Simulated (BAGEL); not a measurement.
# C2H7BO− (SMILES [BH2-]OCC): ROHF/6-31G(d) (density fitting with qzvpp-jkfit, spherical functions)

What is the energy change on altering one bond length of C2H7BO− at ROHF/6-31G* (density fitting with qzvpp-jkfit, spherical functions)? 

The calculation is run with BAGEL 1.2.2.

1 further run of the same task is left out (set aside as unsound or not needed).

## Step 1: The molecule

C2H7BO− has 11 atoms, charge -1, and is taken as a doublet. As SMILES, `[BH2-]OCC`. Geometry: relaxed at GFN2-xTB. This is one conformer, not always the lowest.

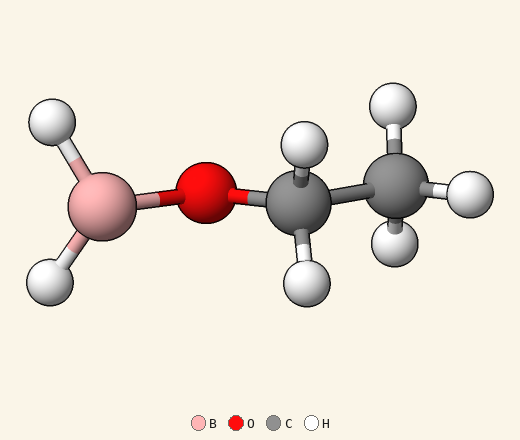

Viewed from a chosen angle; boron pink, oxygen red, carbon grey, hydrogen white.

## Step 2: A single-point energy at ROHF/6-31G(d) (density fitting with qzvpp-jkfit, spherical functions)

hf.json

```json
{ "bagel" : [

{
  "title" : "molecule",
  "basis" : "6-31gs.json",
  "df_basis" : "qzvpp-jkfit",
  "angstrom" : true,
  "geometry" : [
    { "atom" : "B", "xyz" : [   -0.115420,    2.130290,    0.381790 ] },
    { "atom" : "O", "xyz" : [    0.028830,    0.787350,   -0.407570 ] },
    { "atom" : "C", "xyz" : [   -0.059830,   -0.337950,    0.352730 ] },
    { "atom" : "C", "xyz" : [    0.124150,   -1.602450,   -0.507390 ] },
    { "atom" : "H", "xyz" : [   -1.088520,    2.762890,   -0.032610 ] },
    { "atom" : "H", "xyz" : [    0.941210,    2.765650,    0.340780 ] },
    { "atom" : "H", "xyz" : [    0.707880,   -0.367530,    1.167360 ] },
    { "atom" : "H", "xyz" : [   -1.047960,   -0.423810,    0.875860 ] },
    { "atom" : "H", "xyz" : [   -0.635850,   -1.629320,   -1.286770 ] },
    { "atom" : "H", "xyz" : [    0.043940,   -2.504850,    0.101880 ] },
    { "atom" : "H", "xyz" : [    1.101560,   -1.580270,   -0.986060 ] }
  ]
},
{ "title" : "rohf", "charge" : -1, "nopen" : 1 },
{ "title" : "print", "file" : "orbitals.molden", "orbitals" : true }

]}
```

The basis set 6-31G* is read from a file made from the Basis Set Exchange's data (not shown).

The run is started by

```bash
$ BAGEL_NUM_THREADS=1 BAGEL hf.json > hf.out
```

Standard output:

```text
* using 1 threads per process

  ===============================================================
  ===============================================================

  *** Geometry ***

  { "atom" : "B", "xyz" : [     -0.218112,      4.025665,      0.721479 ] },
  { "atom" : "O", "xyz" : [      0.054481,      1.487876,     -0.770196 ] },
  { "atom" : "C", "xyz" : [     -0.113062,     -0.638633,      0.666563 ] },
  { "atom" : "C", "xyz" : [      0.234609,     -3.028192,     -0.958828 ] },
  { "atom" : "H", "xyz" : [     -2.057005,      5.221105,     -0.061624 ] },
  { "atom" : "H", "xyz" : [      1.778629,      5.226321,      0.643981 ] },
  { "atom" : "H", "xyz" : [      1.337699,     -0.694531,      2.205991 ] },
  { "atom" : "H", "xyz" : [     -1.980357,     -0.800885,      1.655136 ] },
  { "atom" : "H", "xyz" : [     -1.201582,     -3.078969,     -2.431643 ] },
  { "atom" : "H", "xyz" : [      0.083035,     -4.733480,      0.192525 ] },
  { "atom" : "H", "xyz" : [      2.081647,     -2.986278,     -1.863383 ] },

  Number of auxiliary basis functions:      428

  Since a DF basis is specified, we compute 2- and 3-index integrals:
    o Being stored without compression. Storage requirement is 0.017 GB

  Number of basis functions:       70
  Number of electrons      :       32

    * METHOD: MOLECULE                             0.25

  *** Open-shell HF ***

  === Nuclear Repulsion ===
   114.9769037057

      * DIIS with orbital gradients will be used.

  === ROHF iteration (6-31gs.json) ===
      0       -179.06559114          0.04509192           0.09
      1       -179.21720390          0.02737647           0.09
      2       -179.25750752          0.01809683           0.09
      3       -179.28577295          0.00151135           0.09
      4       -179.28617151          0.00053945           0.09
      5       -179.28625928          0.00016238           0.09
      6       -179.28627518          0.00005612           0.09
      7       -179.28628236          0.00001637           0.09
      8       -179.28628484          0.00000541           0.08
      9       -179.28628552          0.00000284           0.08
     10       -179.28628568          0.00000110           0.08
     11       -179.28628571          0.00000044           0.08
     12       -179.28628574          0.00000018           0.08
     13       -179.28628574          0.00000007           0.08
     14       -179.28628574          0.00000003           0.08
     15       -179.28628574          0.00000001           0.08
     16       -179.28628574          0.00000001           0.08
    * SCF iteration converged.

    * S^2 (ROHF) is 0.7500

    * Permanent dipole moment:
           (   -0.107871,     2.977958,     0.228819) a.u.

    * METHOD: ROHF                                 1.62

    * METHOD: PRINT                                0.01

  ===============================================================
```

Wall time 2.1 s (1 thread of Intel Xeon Platinum 8259CL at 2.50GHz (Skylake/Cascade Lake), shared host); peak memory 0.089 GiB.

## Step 3: The distorted shape

job.json

```json
{ "bagel": [

{
  "title": "molecule",
  "basis": "6-31gs.json",
  "df_basis": "qzvpp-jkfit",
  "angstrom": true,
  "geometry": [
    { "atom": "B", "xyz": [      -0.261999,       2.126964,       0.453575 ] },
    { "atom": "O", "xyz": [      -0.117749,       0.784024,      -0.335785 ] },
    { "atom": "C", "xyz": [      -0.206409,      -0.341276,       0.424515 ] },
    { "atom": "C", "xyz": [      -0.022429,      -1.605776,      -0.435605 ] },
    { "atom": "H", "xyz": [      -1.235099,       2.759564,       0.039175 ] },
    { "atom": "H", "xyz": [       0.794631,       2.762324,       0.412565 ] },
    { "atom": "H", "xyz": [       0.561301,      -0.370856,       1.239145 ] },
    { "atom": "H", "xyz": [      -1.194539,      -0.427136,       0.947645 ] },
    { "atom": "H", "xyz": [      -0.782429,      -1.632646,      -1.214985 ] },
    { "atom": "H", "xyz": [      -0.102639,      -2.508176,       0.173665 ] },
    { "atom": "H", "xyz": [       1.101560,      -1.580270,      -0.986060 ] }
  ]
},

{ "title": "rohf", "charge": -1, "nopen": 1 },

{ "title": "print", "file": "orbitals.molden", "orbitals": true }

]}
```

The basis set 6-31G* is read from a file made from the Basis Set Exchange's data (not shown).

The run is started by

```bash
$ BAGEL_NUM_THREADS=1 BAGEL job.json > job.out
```

Standard output:

```text
* using 1 threads per process

  ===============================================================
  ===============================================================

  *** Geometry ***

  { "atom" : "B", "xyz" : [     -0.495106,      4.019379,      0.857133 ] },
  { "atom" : "O", "xyz" : [     -0.222513,      1.481591,     -0.634542 ] },
  { "atom" : "C", "xyz" : [     -0.390056,     -0.644918,      0.802217 ] },
  { "atom" : "C", "xyz" : [     -0.042385,     -3.034477,     -0.823174 ] },
  { "atom" : "H", "xyz" : [     -2.333999,      5.214820,      0.074030 ] },
  { "atom" : "H", "xyz" : [      1.501635,      5.220036,      0.779635 ] },
  { "atom" : "H", "xyz" : [      1.060705,     -0.700816,      2.341645 ] },
  { "atom" : "H", "xyz" : [     -2.257352,     -0.807170,      1.790790 ] },
  { "atom" : "H", "xyz" : [     -1.478577,     -3.085254,     -2.295989 ] },
  { "atom" : "H", "xyz" : [     -0.193960,     -4.739766,      0.328179 ] },
  { "atom" : "H", "xyz" : [      2.081647,     -2.986278,     -1.863383 ] },

  Number of auxiliary basis functions:      428

  Since a DF basis is specified, we compute 2- and 3-index integrals:
    o Being stored without compression. Storage requirement is 0.017 GB

  Number of basis functions:       70
  Number of electrons      :       32

    * METHOD: MOLECULE                             0.29

  *** Open-shell HF ***

  === Nuclear Repulsion ===
   114.4035879187

      * DIIS with orbital gradients will be used.

  === ROHF iteration (6-31gs.json) ===
      0       -179.05243437          0.04501755           0.10
      1       -179.20343117          0.02742630           0.11
      2       -179.24400615          0.01815756           0.10
      3       -179.27248879          0.00152286           0.09
      4       -179.27289375          0.00055025           0.09
      5       -179.27298213          0.00016474           0.10
      6       -179.27299773          0.00005669           0.08
      7       -179.27300476          0.00001603           0.08
      8       -179.27300727          0.00000531           0.08
      9       -179.27300793          0.00000287           0.08
     10       -179.27300809          0.00000109           0.08
     11       -179.27300812          0.00000041           0.08
     12       -179.27300815          0.00000018           0.08
     13       -179.27300816          0.00000006           0.08
     14       -179.27300816          0.00000002           0.08
     15       -179.27300816          0.00000001           0.08
     16       -179.27300816          0.00000000           0.08
    * SCF iteration converged.

    * S^2 (ROHF) is 0.7500

    * Permanent dipole moment:
           (   -0.034492,     2.963799,     0.184401) a.u.

    * METHOD: ROHF                                 1.69

    * METHOD: PRINT                                0.01

  ===============================================================
```

Wall time 2.2 s (1 thread of Intel Xeon Platinum 8259CL at 2.50GHz (Skylake/Cascade Lake), shared host); peak memory 0.088 GiB.

## Step 4: Outcome

Level: ROHF/6-31G* (density fitting with qzvpp-jkfit, spherical functions).

| quantity | value |
| --- | --- |
| first shape: total energy | -179.28629 Eh |
| first shape: ⟨S²⟩ | 0.750 |
| distorted shape: total energy | -179.27301 Eh |
| distorted shape: ⟨S²⟩ | 0.750 |
| energy change with the C4–H11 bond stretched from 1.089 to 1.252 Å | 0.361 eV |

In words: With the C4–H11 bond stretched from 1.089 to 1.252 Å the energy rises by 0.36 eV (34.9 kJ/mol). The first shape isn't relaxed at this level, so the change isn't measured from a minimum.
